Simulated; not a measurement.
PmI2

Input

```
crystal:
  lattice:
    - [-1.9970671234, 1.9970671234, 7.8201011821]
    - [1.9970671234, -1.9970671234, 7.8201011821]
    - [1.9970671234, 1.9970671234, -7.8201011821]
  atoms:
    - { symbol: I, position: [0.6206154863, 0.6206154863, 0.0] }
    - { symbol: I, position: [0.3793845137, 0.3793845137, 0.0] }
    - { symbol: Pm, position: [0.0, 0.0, 0.0], spin: 5.29 }
basis:
  ecutwfc: 600
  ecutrho_ratio: 5
kpoints:
  mp_grid: { grid: [12, 12, 12] }
  band_path:
    path:
      - [[0.0, 0.0, 0.0], [0.0, 0.0, 0.5], [0.25, 0.25, 0.25], [0.0, 0.5, 0.0], [0.0, 0.0, 0.0], [0.5, 0.5, -0.5], [0.26630424, 0.73369576, -0.26630424]]
      - [[-0.26630424, 0.26630424, 0.26630424], [0.0, 0.0, 0.0]]
      - [[0.0, 0.0, 0.5], [-0.03260848, 0.03260848, 0.5]]
      - [[0.5, 0.5, -0.03260848], [0.5, 0.5, -0.5]]
    npoints: 14
hamiltonian:
  xc: pbe
scf:
  occupations: { method: gaussian, width: 0.05 }
  lower_state_search: "off"
  n_extra_bands: 17
output:
  forces: true
  stress: true
  eigenvalues: true
  populations: true
  hubbard: { sites: [{ species: Pm, l: f }] }
  dos: { projected: true, de: 0.02, nscf_kmesh: { grid: [18, 18, 18] } }
  bader: true
  write_density: true
  write_potential: true
  elf: true
  volumetric_format: npy
magnetization:
  spin_polarized: true
checkpoint:
  read: start.run
  write: ck
  compress: false
  write_wavefunctions: false
  write_every: 100000
```

Run with:

```sh
dft run input.yaml --threads 2 --pin off --max-ram 2662MiB --backend cpu --events-out ev --progress --plain --runs-dir out
```

Below, planes, directions and counts refer to the conventional cell (a = 3.99 Å, b = 3.99 Å, c = 15.64 Å, α = 90.00°, β = 90.00°, γ = 90.00°).

Space group I4/mmm; started from the NdI2 prototype, which need not be the ambient phase; the SCF solution may not be the lowest one; no Hubbard U on the f states and no spin–orbit coupling; spin-polarised.

Method: DFT PBE, scalar-relativistic, plane waves, PAW.

Question: What will maps of the valence pseudo-density, electron localisation function and spin density show?

Answer: Pm–I (3.40 Å): ρ is about 0.14 e/Å³ halfway; the ELF peaks at about 0.75 in the valence shell of I, 1.3 Å from its nucleus, and drops to about 0.10 between the two atoms (no localised pair shows between them).
The largest spin moments sit on Pm: +4.8 μB (×2) in one cell of 6 atoms: parallel main moments, as they must be, since the calculation's own cell holds one magnetic site. The cell of the calculation (3 atoms) carries 5.0 μB of net spin moment.
Bader's partition of the density gives I −0.69 and Pm +1.38 e.

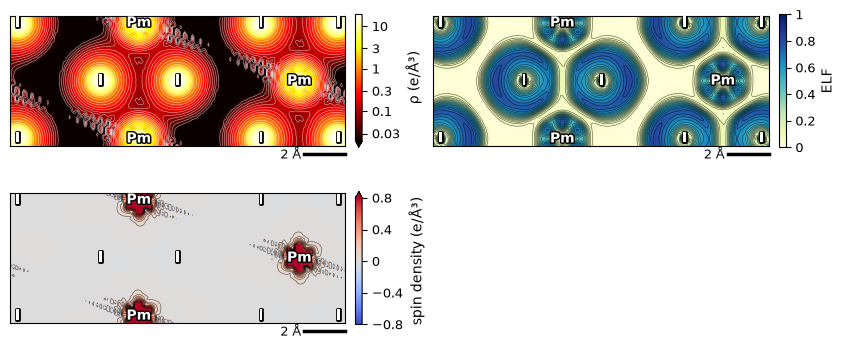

Computed valence pseudo-density, electron localisation function and spin density on the (11̄0) plane of the conventional cell, in this order. 

In a PAW calculation such maps are meaningful between the atoms, not at the nuclei.

Run time: the run behind this (3 atoms in its input, 3 SCF iterations) needed 4.3 min on 2 threads of Arm Neoverse V1, with a peak memory of 2.2 GiB. The host was shared with other jobs. The program was a development build.
